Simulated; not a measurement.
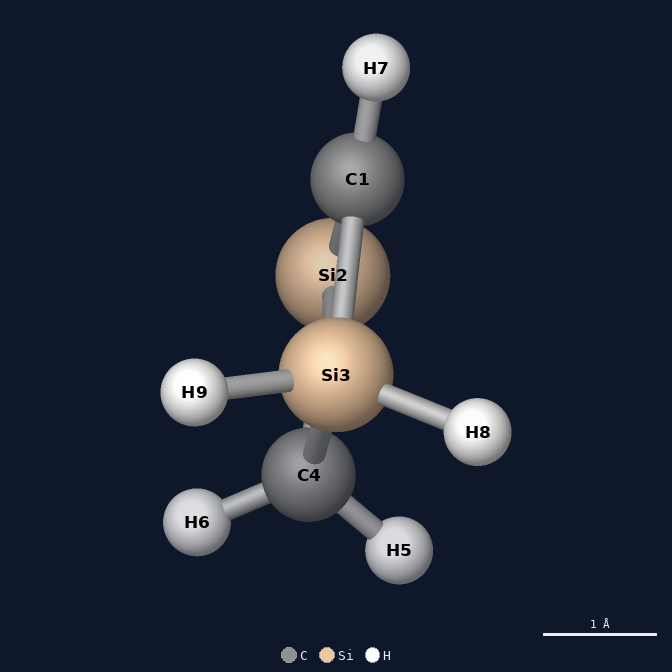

Orthographic view with a scale bar. State: charge +1, singlet. Computed geometry: PBE0-D4/def2-TZVP optimisation. No frequency run is at hand to confirm it as a minimum.

Give an XYZ file in the frame of the picture: x to the right, y up, z towards the viewer, origin at the mean of the atomic positions.

```xyz
9
C2H5Si2
C    0.23   1.63   0.09
Si   0.02   0.78  -1.34
Si   0.04  -0.10   0.86
C   -0.20  -0.99  -0.89
H    0.60  -1.66  -1.20
H   -1.19  -1.41  -1.08
H    0.40   2.62   0.48
H    1.30  -0.61   1.46
H   -1.21  -0.26   1.63
```

The PBE0-D4/def2-TZVP run behind this (9 atoms in its input) took 34 s of wall time on 2 threads of Arm Neoverse V2. The host was shared, and the program was a development build.
